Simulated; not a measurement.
Molecular dynamics, with input and output: GeH5SClO2 (part 1 of 5)

System: GeH5SClO2.
Method: RKS revPBE-D4/def2-SVP.

It belongs to a series of runs on one base structure; here: dynamics from the highest image of the converged band. Figures and captions count atoms from 1; the log counts them from 0 in places.

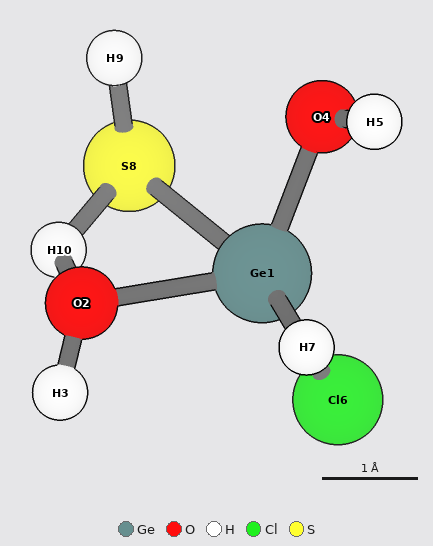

Figure 1. The starting structure (ball-and-stick view, seen at a tilt; atoms are numbered from 1 in the order of the input). Sticks mark near contacts.

**Input file**
```yaml
crystal:
  periodic: [false, false, false]
  atoms:
    - { symbol: Ge, position_ang: [0.154746, 0.144761, 0.08253] }
    - { symbol: O, position_ang: [-0.0968, 0.072495, 2.04674] }
    - { symbol: H, position_ang: [-1.020703, -0.118286, 2.314543] }
    - { symbol: O, position_ang: [1.847686, -0.024485, -0.529857] }
    - { symbol: H, position_ang: [1.924302, -0.918301, -0.92248] }
    - { symbol: Cl, position_ang: [-1.416733, 1.294228, -0.959032] }
    - { symbol: H, position_ang: [-0.417901, -1.299059, -0.121061] }
    - { symbol: S, position_ang: [0.986166, 2.370382, 1.091907] }
    - { symbol: H, position_ang: [2.230387, 1.876764, 1.350854] }
    - { symbol: H, position_ang: [0.28375, 1.278703, 2.063753] }
basis:
  gaussian: { orbitals: def2-SVP }
hamiltonian:
  xc: revpbe
  dispersion: d4
md:
  timestep: 0.5
  n_steps: 200
  ensemble: nve
  temperature: 100.0
  initial_velocities: maxwell_boltzmann
  seed: 6152
```

Machine: 4 threads of Intel Xeon (Granite Rapids), 32 GiB of memory available, shared host.

Launch command:
```bash
dft run input.yaml --threads 4 --pin off --max-ram 5120MiB --backend cpu --events-out ev --progress --plain --runs-dir out
```

**Log**
```
Engine: dft, x86_64-unknown-linux-gnu
Functional definition: revPBE
  parameter kappa = 1.245
  parameter beta = 0.06672455060314922
  exchange = pbe_x(kappa = kappa, mu = beta*pi^2/3)
  correlation = pbe_c(beta = beta)
1327 factors; their error is unknown
mean field evaluation 1: about -84016.1286 eV, gradient 7.4e1 eV
mean field evaluation 2: about -83944.7569 eV, gradient 1.9e2 eV
mean field evaluation 4: about -84025.0860 eV, gradient 1.5e1 eV
mean field evaluation 8: about -84025.6199 eV, gradient 1.6e-1 eV
mean field evaluation 16: about -84025.5470 eV, gradient 1.0e-3 eV
mean field -84025.54701457 eV, -3087.8818982241 hartree, gradient 7.2e-5 eV, S^2 0.000000; 0 other end points of the search recorded, 0 dependent functions left out
the calculation of the forces begins
reference -84025.54705672 eV, -3087.8818997730 hartree; 43, 43 occupied and 78, 78 virtual orbitals, 1327 factors
md step     0: t =     0.00 fs  T =   100.0 K  F+E_penalty+E_count = -84026.28846031 eV  E_kin = 0.103408 eV  conserved = -84026.18505231 eV  (28 SCF iters)
these checks for a lower state are left out or cut short: starts, cluster_reference, orbital_swaps, neighbouring_geometries, increment
1327 factors; their error is unknown
mean field -84025.54528619 eV, -3087.8818347075 hartree, gradient 2.4e-5 eV, S^2 0.000000; 0 other end points of the search recorded, 0 dependent functions left out
the calculation of the forces begins
reference -84025.54532833 eV, -3087.8818362560 hartree; 43, 43 occupied and 78, 78 virtual orbitals, 1327 factors
md step     1: t =     0.50 fs  T =    98.5 K  F+E_penalty+E_count = -84026.28684874 eV  E_kin = 0.101839 eV  conserved = -84026.18501002 eV  (30 SCF iters, 3 dispersion substeps)
[... from here on the SCF iterations and repeated set-up lines of each step are left out, up to the last step ...]
md step     2: t =     1.00 fs  T =    94.5 K  F+E_penalty+E_count = -84026.28264541 eV  E_kin = 0.097734 eV  conserved = -84026.18491166 eV  (30 SCF iters, 3 dispersion substeps)
md step     3: t =     1.50 fs  T =    89.5 K  F+E_penalty+E_count = -84026.27736990 eV  E_kin = 0.092572 eV  conserved = -84026.18479809 eV  (29 SCF iters, 3 dispersion substeps)
md step     4: t =     2.00 fs  T =    85.2 K  F+E_penalty+E_count = -84026.27278760 eV  E_kin = 0.088075 eV  conserved = -84026.18471296 eV  (30 SCF iters, 3 dispersion substeps)
md step     5: t =     2.50 fs  T =    82.7 K  F+E_penalty+E_count = -84026.27022896 eV  E_kin = 0.085543 eV  conserved = -84026.18468577 eV  (31 SCF iters, 3 dispersion substeps)
md step     6: t =     3.00 fs  T =    82.6 K  F+E_penalty+E_count = -84026.27012102 eV  E_kin = 0.085398 eV  conserved = -84026.18472331 eV  (31 SCF iters, 3 dispersion substeps)
md step     7: t =     3.50 fs  T =    84.2 K  F+E_penalty+E_count = -84026.27188284 eV  E_kin = 0.087076 eV  conserved = -84026.18480713 eV  (30 SCF iters, 3 dispersion substeps)
md step     8: t =     4.00 fs  T =    86.4 K  F+E_penalty+E_count = -84026.27421095 eV  E_kin = 0.089310 eV  conserved = -84026.18490112 eV  (30 SCF iters, 3 dispersion substeps)
md step     9: t =     4.50 fs  T =    87.7 K  F+E_penalty+E_count = -84026.27564386 eV  E_kin = 0.090679 eV  conserved = -84026.18496525 eV  (30 SCF iters, 3 dispersion substeps)
md step    10: t =     5.00 fs  T =    87.3 K  F+E_penalty+E_count = -84026.27519649 eV  E_kin = 0.090227 eV  conserved = -84026.18496971 eV  (31 SCF iters, 3 dispersion substeps)
md step    11: t =     5.50 fs  T =    85.0 K  F+E_penalty+E_count = -84026.27281896 eV  E_kin = 0.087909 eV  conserved = -84026.18490972 eV  (29 SCF iters, 3 dispersion substeps)
md step    12: t =     6.00 fs  T =    81.9 K  F+E_penalty+E_count = -84026.26945552 eV  E_kin = 0.084643 eV  conserved = -84026.18481236 eV  (30 SCF iters, 3 dispersion substeps)
md step    13: t =     6.50 fs  T =    79.2 K  F+E_penalty+E_count = -84026.26661752 eV  E_kin = 0.081891 eV  conserved = -84026.18472619 eV  (29 SCF iters, 3 dispersion substeps)
md step    14: t =     7.00 fs  T =    78.3 K  F+E_penalty+E_count = -84026.26563282 eV  E_kin = 0.080936 eV  conserved = -84026.18469679 eV  (30 SCF iters, 3 dispersion substeps)
md step    15: t =     7.50 fs  T =    79.5 K  F+E_penalty+E_count = -84026.26695875 eV  E_kin = 0.082221 eV  conserved = -84026.18473775 eV  (31 SCF iters, 3 dispersion substeps)
md step    16: t =     8.00 fs  T =    82.3 K  F+E_penalty+E_count = -84026.26997160 eV  E_kin = 0.085148 eV  conserved = -84026.18482343 eV  (30 SCF iters, 3 dispersion substeps)
md step    17: t =     8.50 fs  T =    85.5 K  F+E_penalty+E_count = -84026.27335628 eV  E_kin = 0.088451 eV  conserved = -84026.18490552 eV  (30 SCF iters, 3 dispersion substeps)
md step    18: t =     9.00 fs  T =    87.9 K  F+E_penalty+E_count = -84026.27584660 eV  E_kin = 0.090905 eV  conserved = -84026.18494153 eV  (31 SCF iters, 3 dispersion substeps)
md step    19: t =     9.50 fs  T =    88.9 K  F+E_penalty+E_count = -84026.27688005 eV  E_kin = 0.091963 eV  conserved = -84026.18491662 eV  (29 SCF iters, 3 dispersion substeps)
md step    20: t =    10.00 fs  T =    89.0 K  F+E_penalty+E_count = -84026.27683895 eV  E_kin = 0.091992 eV  conserved = -84026.18484705 eV  (29 SCF iters, 3 dispersion substeps)
md step    21: t =    10.50 fs  T =    89.0 K  F+E_penalty+E_count = -84026.27681557 eV  E_kin = 0.092047 eV  conserved = -84026.18476814 eV  (30 SCF iters, 3 dispersion substeps)
md step    22: t =    11.00 fs  T =    90.3 K  F+E_penalty+E_count = -84026.27806647 eV  E_kin = 0.093348 eV  conserved = -84026.18471806 eV  (30 SCF iters, 3 dispersion substeps)
md step    23: t =    11.50 fs  T =    93.5 K  F+E_penalty+E_count = -84026.28141492 eV  E_kin = 0.096692 eV  conserved = -84026.18472287 eV  (30 SCF iters, 3 dispersion substeps)
md step    24: t =    12.00 fs  T =    98.7 K  F+E_penalty+E_count = -84026.28684565 eV  E_kin = 0.102059 eV  conserved = -84026.18478618 eV  (30 SCF iters, 3 dispersion substeps)
md step    25: t =    12.50 fs  T =   105.0 K  F+E_penalty+E_count = -84026.29344691 eV  E_kin = 0.108559 eV  conserved = -84026.18488789 eV  (29 SCF iters, 3 dispersion substeps)
md step    26: t =    13.00 fs  T =   111.0 K  F+E_penalty+E_count = -84026.29972244 eV  E_kin = 0.114731 eV  conserved = -84026.18499104 eV  (29 SCF iters, 3 dispersion substeps)
md step    27: t =    13.50 fs  T =   115.2 K  F+E_penalty+E_count = -84026.30416952 eV  E_kin = 0.119116 eV  conserved = -84026.18505379 eV  (30 SCF iters, 3 dispersion substeps)
md step    28: t =    14.00 fs  T =   116.9 K  F+E_penalty+E_count = -84026.30592983 eV  E_kin = 0.120886 eV  conserved = -84026.18504407 eV  (30 SCF iters, 3 dispersion substeps)
md step    29: t =    14.50 fs  T =   116.4 K  F+E_penalty+E_count = -84026.30527482 eV  E_kin = 0.120319 eV  conserved = -84026.18495560 eV  (30 SCF iters, 3 dispersion substeps)
md step    30: t =    15.00 fs  T =   115.0 K  F+E_penalty+E_count = -84026.30368787 eV  E_kin = 0.118872 eV  conserved = -84026.18481550 eV  (30 SCF iters, 3 dispersion substeps)
md step    31: t =    15.50 fs  T =   114.8 K  F+E_penalty+E_count = -84026.30341416 eV  E_kin = 0.118733 eV  conserved = -84026.18468165 eV  (29 SCF iters, 3 dispersion substeps)
md step    32: t =    16.00 fs  T =   117.9 K  F+E_penalty+E_count = -84026.30656003 eV  E_kin = 0.121942 eV  conserved = -84026.18461781 eV  (29 SCF iters, 3 dispersion substeps)
md step    33: t =    16.50 fs  T =   125.2 K  F+E_penalty+E_count = -84026.31411962 eV  E_kin = 0.129460 eV  conserved = -84026.18465995 eV  (30 SCF iters, 3 dispersion substeps)
md step    34: t =    17.00 fs  T =   136.0 K  F+E_penalty+E_count = -84026.32543645 eV  E_kin = 0.140642 eV  conserved = -84026.18479445 eV  (30 SCF iters, 3 dispersion substeps)
md step    35: t =    17.50 fs  T =   148.4 K  F+E_penalty+E_count = -84026.33842057 eV  E_kin = 0.153456 eV  conserved = -84026.18496501 eV  (29 SCF iters, 3 dispersion substeps)
md step    36: t =    18.00 fs  T =   159.9 K  F+E_penalty+E_count = -84026.35041428 eV  E_kin = 0.165311 eV  conserved = -84026.18510325 eV  (30 SCF iters, 3 dispersion substeps)
md step    37: t =    18.50 fs  T =   168.3 K  F+E_penalty+E_count = -84026.35924767 eV  E_kin = 0.174086 eV  conserved = -84026.18516117 eV  (30 SCF iters, 3 dispersion substeps)
md step    38: t =    19.00 fs  T =   173.0 K  F+E_penalty+E_count = -84026.36398751 eV  E_kin = 0.178859 eV  conserved = -84026.18512872 eV  (29 SCF iters, 3 dispersion substeps)
md step    39: t =    19.50 fs  T =   174.1 K  F+E_penalty+E_count = -84026.36511070 eV  E_kin = 0.180081 eV  conserved = -84026.18503009 eV  (30 SCF iters, 3 dispersion substeps)
md step    40: t =    20.00 fs  T =   173.3 K  F+E_penalty+E_count = -84026.36413708 eV  E_kin = 0.179229 eV  conserved = -84026.18490854 eV  (31 SCF iters, 3 dispersion substeps)
md step    41: t =    20.50 fs  T =   172.3 K  F+E_penalty+E_count = -84026.36295656 eV  E_kin = 0.178149 eV  conserved = -84026.18480754 eV  (31 SCF iters, 3 dispersion substeps)
md step    42: t =    21.00 fs  T =   172.5 K  F+E_penalty+E_count = -84026.36315107 eV  E_kin = 0.178396 eV  conserved = -84026.18475480 eV  (31 SCF iters, 3 dispersion substeps)
md step    43: t =    21.50 fs  T =   174.8 K  F+E_penalty+E_count = -84026.36555690 eV  E_kin = 0.180802 eV  conserved = -84026.18475527 eV  (29 SCF iters, 3 dispersion substeps)
md step    44: t =    22.00 fs  T =   179.3 K  F+E_penalty+E_count = -84026.37018110 eV  E_kin = 0.185387 eV  conserved = -84026.18479369 eV  (30 SCF iters, 3 dispersion substeps)
md step    45: t =    22.50 fs  T =   185.3 K  F+E_penalty+E_count = -84026.37644066 eV  E_kin = 0.191598 eV  conserved = -84026.18484274 eV  (30 SCF iters, 3 dispersion substeps)
md step    46: t =    23.00 fs  T =   192.2 K  F+E_penalty+E_count = -84026.38358909 eV  E_kin = 0.198714 eV  conserved = -84026.18487542 eV  (29 SCF iters, 3 dispersion substeps)
md step    47: t =    23.50 fs  T =   199.5 K  F+E_penalty+E_count = -84026.39113634 eV  E_kin = 0.206259 eV  conserved = -84026.18487778 eV  (30 SCF iters, 3 dispersion substeps)
md step    48: t =    24.00 fs  T =   207.1 K  F+E_penalty+E_count = -84026.39906105 eV  E_kin = 0.214202 eV  conserved = -84026.18485872 eV  (30 SCF iters, 3 dispersion substeps)
md step    49: t =    24.50 fs  T =   215.5 K  F+E_penalty+E_count = -84026.40767017 eV  E_kin = 0.222822 eV  conserved = -84026.18484845 eV  (30 SCF iters, 3 dispersion substeps)
md step    50: t =    25.00 fs  T =   224.6 K  F+E_penalty+E_count = -84026.41713134 eV  E_kin = 0.232248 eV  conserved = -84026.18488323 eV  (30 SCF iters, 3 dispersion substeps)
md step    51: t =    25.50 fs  T =   234.0 K  F+E_penalty+E_count = -84026.42693977 eV  E_kin = 0.241965 eV  conserved = -84026.18497509 eV  (30 SCF iters, 3 dispersion substeps)
md step    52: t =    26.00 fs  T =   242.4 K  F+E_penalty+E_count = -84026.43575421 eV  E_kin = 0.250662 eV  conserved = -84026.18509192 eV  (30 SCF iters, 3 dispersion substeps)
md step    53: t =    26.50 fs  T =   248.3 K  F+E_penalty+E_count = -84026.44188984 eV  E_kin = 0.256722 eV  conserved = -84026.18516762 eV  (29 SCF iters, 3 dispersion substeps)
md step    54: t =    27.00 fs  T =   250.6 K  F+E_penalty+E_count = -84026.44431012 eV  E_kin = 0.259168 eV  conserved = -84026.18514189 eV  (29 SCF iters, 3 dispersion substeps)
md step    55: t =    27.50 fs  T =   250.0 K  F+E_penalty+E_count = -84026.44351473 eV  E_kin = 0.258510 eV  conserved = -84026.18500497 eV  (30 SCF iters, 3 dispersion substeps)
md step    56: t =    28.00 fs  T =   248.4 K  F+E_penalty+E_count = -84026.44166110 eV  E_kin = 0.256847 eV  conserved = -84026.18481415 eV  (30 SCF iters, 3 dispersion substeps)
md step    57: t =    28.50 fs  T =   248.6 K  F+E_penalty+E_count = -84026.44169616 eV  E_kin = 0.257033 eV  conserved = -84026.18466314 eV  (30 SCF iters, 3 dispersion substeps)
md step    58: t =    29.00 fs  T =   252.7 K  F+E_penalty+E_count = -84026.44594434 eV  E_kin = 0.261318 eV  conserved = -84026.18462658 eV  (31 SCF iters, 3 dispersion substeps)
md step    59: t =    29.50 fs  T =   261.4 K  F+E_penalty+E_count = -84026.45497611 eV  E_kin = 0.270258 eV  conserved = -84026.18471763 eV  (32 SCF iters, 3 dispersion substeps)
md step    60: t =    30.00 fs  T =   273.2 K  F+E_penalty+E_count = -84026.46738112 eV  E_kin = 0.282491 eV  conserved = -84026.18489006 eV  (31 SCF iters, 3 dispersion substeps)
md step    61: t =    30.50 fs  T =   285.6 K  F+E_penalty+E_count = -84026.48045394 eV  E_kin = 0.295383 eV  conserved = -84026.18507047 eV  (30 SCF iters, 3 dispersion substeps)
md step    62: t =    31.00 fs  T =   296.0 K  F+E_penalty+E_count = -84026.49131897 eV  E_kin = 0.306124 eV  conserved = -84026.18519491 eV  (32 SCF iters, 3 dispersion substeps)
md step    63: t =    31.50 fs  T =   302.4 K  F+E_penalty+E_count = -84026.49795219 eV  E_kin = 0.312726 eV  conserved = -84026.18522581 eV  (31 SCF iters, 3 dispersion substeps)
md step    64: t =    32.00 fs  T =   304.3 K  F+E_penalty+E_count = -84026.49980364 eV  E_kin = 0.314649 eV  conserved = -84026.18515488 eV  (31 SCF iters, 3 dispersion substeps)
md step    65: t =    32.50 fs  T =   302.6 K  F+E_penalty+E_count = -84026.49795017 eV  E_kin = 0.312949 eV  conserved = -84026.18500090 eV  (30 SCF iters, 3 dispersion substeps)
md step    66: t =    33.00 fs  T =   299.8 K  F+E_penalty+E_count = -84026.49479620 eV  E_kin = 0.309988 eV  conserved = -84026.18480821 eV  (31 SCF iters, 3 dispersion substeps)
md step    67: t =    33.50 fs  T =   298.5 K  F+E_penalty+E_count = -84026.49335748 eV  E_kin = 0.308717 eV  conserved = -84026.18464013 eV  (30 SCF iters, 3 dispersion substeps)
md step    68: t =    34.00 fs  T =   301.4 K  F+E_penalty+E_count = -84026.49625595 eV  E_kin = 0.311696 eV  conserved = -84026.18456029 eV  (31 SCF iters, 3 dispersion substeps)
md step    69: t =    34.50 fs  T =   309.6 K  F+E_penalty+E_count = -84026.50473167 eV  E_kin = 0.320127 eV  conserved = -84026.18460429 eV  (30 SCF iters, 3 dispersion substeps)
md step    70: t =    35.00 fs  T =   322.3 K  F+E_penalty+E_count = -84026.51809285 eV  E_kin = 0.333331 eV  conserved = -84026.18476200 eV  (30 SCF iters, 3 dispersion substeps)
md step    71: t =    35.50 fs  T =   337.4 K  F+E_penalty+E_count = -84026.53388690 eV  E_kin = 0.348907 eV  conserved = -84026.18497946 eV  (29 SCF iters, 3 dispersion substeps)
md step    72: t =    36.00 fs  T =   351.6 K  F+E_penalty+E_count = -84026.54875200 eV  E_kin = 0.363571 eV  conserved = -84026.18518065 eV  (30 SCF iters, 3 dispersion substeps)
md step    73: t =    36.50 fs  T =   362.0 K  F+E_penalty+E_count = -84026.55961289 eV  E_kin = 0.374318 eV  conserved = -84026.18529485 eV  (30 SCF iters, 3 dispersion substeps)
md step    74: t =    37.00 fs  T =   367.0 K  F+E_penalty+E_count = -84026.56479951 eV  E_kin = 0.379523 eV  conserved = -84026.18527649 eV  (30 SCF iters, 3 dispersion substeps)
md step    75: t =    37.50 fs  T =   367.1 K  F+E_penalty+E_count = -84026.56474360 eV  E_kin = 0.379621 eV  conserved = -84026.18512231 eV  (30 SCF iters, 3 dispersion substeps)
md step    76: t =    38.00 fs  T =   364.7 K  F+E_penalty+E_count = -84026.56197926 eV  E_kin = 0.377094 eV  conserved = -84026.18488545 eV  (30 SCF iters, 3 dispersion substeps)
md step    77: t =    38.50 fs  T =   363.2 K  F+E_penalty+E_count = -84026.56026744 eV  E_kin = 0.375599 eV  conserved = -84026.18466842 eV  (30 SCF iters, 3 dispersion substeps)
md step    78: t =    39.00 fs  T =   365.9 K  F+E_penalty+E_count = -84026.56298476 eV  E_kin = 0.378401 eV  conserved = -84026.18458376 eV  (30 SCF iters, 3 dispersion substeps)
md step    79: t =    39.50 fs  T =   374.0 K  F+E_penalty+E_count = -84026.57143480 eV  E_kin = 0.386752 eV  conserved = -84026.18468281 eV  (30 SCF iters, 3 dispersion substeps)
md step    80: t =    40.00 fs  T =   386.0 K  F+E_penalty+E_count = -84026.58409103 eV  E_kin = 0.399175 eV  conserved = -84026.18491608 eV  (29 SCF iters, 3 dispersion substeps)
md step    81: t =    40.50 fs  T =   398.6 K  F+E_penalty+E_count = -84026.59735385 eV  E_kin = 0.412194 eV  conserved = -84026.18516025 eV  (31 SCF iters, 3 dispersion substeps)
md step    82: t =    41.00 fs  T =   408.2 K  F+E_penalty+E_count = -84026.60742025 eV  E_kin = 0.422126 eV  conserved = -84026.18529410 eV  (29 SCF iters, 3 dispersion substeps)
md step    83: t =    41.50 fs  T =   412.8 K  F+E_penalty+E_count = -84026.61214090 eV  E_kin = 0.426876 eV  conserved = -84026.18526449 eV  (31 SCF iters, 3 dispersion substeps)
md step    84: t =    42.00 fs  T =   412.7 K  F+E_penalty+E_count = -84026.61186750 eV  E_kin = 0.426765 eV  conserved = -84026.18510218 eV  (29 SCF iters, 3 dispersion substeps)
md step    85: t =    42.50 fs  T =   410.2 K  F+E_penalty+E_count = -84026.60902096 eV  E_kin = 0.424128 eV  conserved = -84026.18489276 eV  (30 SCF iters, 3 dispersion substeps)
md step    86: t =    43.00 fs  T =   408.2 K  F+E_penalty+E_count = -84026.60680163 eV  E_kin = 0.422075 eV  conserved = -84026.18472625 eV  (30 SCF iters, 3 dispersion substeps)
md step    87: t =    43.50 fs  T =   409.2 K  F+E_penalty+E_count = -84026.60778793 eV  E_kin = 0.423130 eV  conserved = -84026.18465833 eV  (31 SCF iters, 3 dispersion substeps)
md step    88: t =    44.00 fs  T =   414.2 K  F+E_penalty+E_count = -84026.61305619 eV  E_kin = 0.428363 eV  conserved = -84026.18469314 eV  (32 SCF iters, 3 dispersion substeps)
md step    89: t =    44.50 fs  T =   422.9 K  F+E_penalty+E_count = -84026.62208412 eV  E_kin = 0.437287 eV  conserved = -84026.18479673 eV  (31 SCF iters, 3 dispersion substeps)
md step    90: t =    45.00 fs  T =   433.6 K  F+E_penalty+E_count = -84026.63325534 eV  E_kin = 0.448331 eV  conserved = -84026.18492402 eV  (30 SCF iters, 3 dispersion substeps)
md step    91: t =    45.50 fs  T =   444.4 K  F+E_penalty+E_count = -84026.64456292 eV  E_kin = 0.459523 eV  conserved = -84026.18504020 eV  (30 SCF iters, 3 dispersion substeps)
md step    92: t =    46.00 fs  T =   453.6 K  F+E_penalty+E_count = -84026.65418831 eV  E_kin = 0.469065 eV  conserved = -84026.18512361 eV  (30 SCF iters, 3 dispersion substeps)
md step    93: t =    46.50 fs  T =   460.0 K  F+E_penalty+E_count = -84026.66088059 eV  E_kin = 0.475723 eV  conserved = -84026.18515776 eV  (30 SCF iters, 3 dispersion substeps)
md step    94: t =    47.00 fs  T =   463.3 K  F+E_penalty+E_count = -84026.66423331 eV  E_kin = 0.479107 eV  conserved = -84026.18512618 eV  (30 SCF iters, 3 dispersion substeps)
md step    95: t =    47.50 fs  T =   464.1 K  F+E_penalty+E_count = -84026.66492051 eV  E_kin = 0.479900 eV  conserved = -84026.18502098 eV  (29 SCF iters, 3 dispersion substeps)
md step    96: t =    48.00 fs  T =   464.1 K  F+E_penalty+E_count = -84026.66474459 eV  E_kin = 0.479876 eV  conserved = -84026.18486821 eV  (30 SCF iters, 3 dispersion substeps)
md step    97: t =    48.50 fs  T =   465.6 K  F+E_penalty+E_count = -84026.66616171 eV  E_kin = 0.481421 eV  conserved = -84026.18474077 eV  (29 SCF iters, 3 dispersion substeps)
md step    98: t =    49.00 fs  T =   470.4 K  F+E_penalty+E_count = -84026.67114365 eV  E_kin = 0.486417 eV  conserved = -84026.18472698 eV  (30 SCF iters, 3 dispersion substeps)
md step    99: t =    49.50 fs  T =   478.7 K  F+E_penalty+E_count = -84026.67986915 eV  E_kin = 0.495007 eV  conserved = -84026.18486235 eV  (30 SCF iters, 3 dispersion substeps)
md step   100: t =    50.00 fs  T =   488.5 K  F+E_penalty+E_count = -84026.69025069 eV  E_kin = 0.505169 eV  conserved = -84026.18508136 eV  (30 SCF iters, 3 dispersion substeps)
md step   101: t =    50.50 fs  T =   496.7 K  F+E_penalty+E_count = -84026.69893469 eV  E_kin = 0.513679 eV  conserved = -84026.18525597 eV  (29 SCF iters, 3 dispersion substeps)
md step   102: t =    51.00 fs  T =   500.9 K  F+E_penalty+E_count = -84026.70321185 eV  E_kin = 0.517922 eV  conserved = -84026.18529019 eV  (30 SCF iters, 3 dispersion substeps)
```

Cost: the revPBE-D4/def2-SVP dynamics run behind this (10 atoms in its input) took 2.2 min of wall time on 4 threads of Intel Xeon 6975P-C (Granite Rapids). The machine was shared, so the time is rough. The program was a development build.
